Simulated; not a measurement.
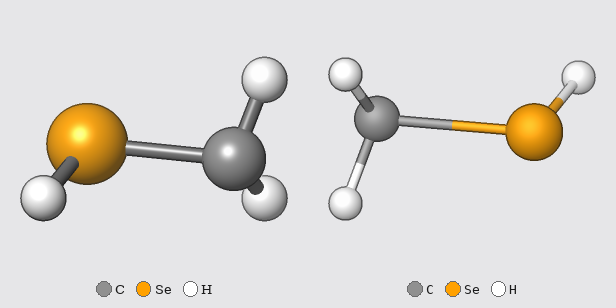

Both panels show the same species.

State: charge −1, singlet. The computed structure is the end point of a PBE0-D4/def2-TZVPD optimisation. No frequency run is at hand to confirm it as a minimum.

> What is the molecular formula?

CH₃Se⁻, 5 atoms: 1 carbon, 3 hydrogen and 1 selenium.

> Give the symmetry (Schoenflies symbol).

Cs.

> How many atoms are distinct by symmetry?

4: 1 C, 1 Se, 2 H, 1 H.

> Write the SMILES.

[CH2-][SeH]

Run time: the PBE0-D4/def2-TZVPD relaxation behind this (5 atoms in its input) took 15 s of wall time on 2 threads of Arm Neoverse V1. The host was shared with other jobs. The program was a development build.
